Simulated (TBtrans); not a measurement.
# Eigenchannels: Bi chain with one Se atom in line

The transmission of a Bi chain with one Se atom in line is taken apart here into eigenchannels, independent ways through the junction (PBE in SIESTA and TBtrans, DZP basis). They are numbered by size at each energy, so that one number can stand for different waves at different energies. Spin–orbit coupling is left out, which changes the bands of Bi strongly. Both spins are treated alike.

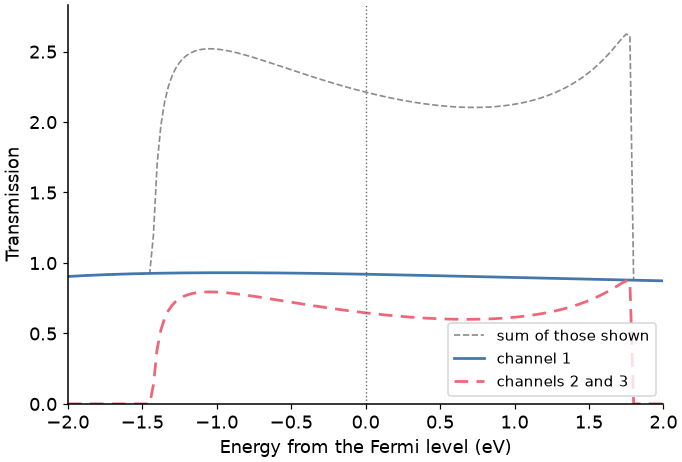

At the Fermi level channel 1, channel 2 and channel 3 pass 0.92, 0.65 and 0.65 of an electron wave for each spin. In this window channel 2 passes more than a tenth only between −1.43 and 1.77 eV. The leads are straight, evenly spaced chains, which a free chain of such atoms needn't be.

Values given without a source come from calculations.

Cost of the run (TBtrans, transmission, PBE, Bi10Se, 11 atoms, k-mesh 1×1×2, basis DZP, transverse mesh 1×1): 2.3 s of wall time on 2 MPI ranks of Arm Neoverse V2, shared host. The earlier runs whose files it reads are not counted.
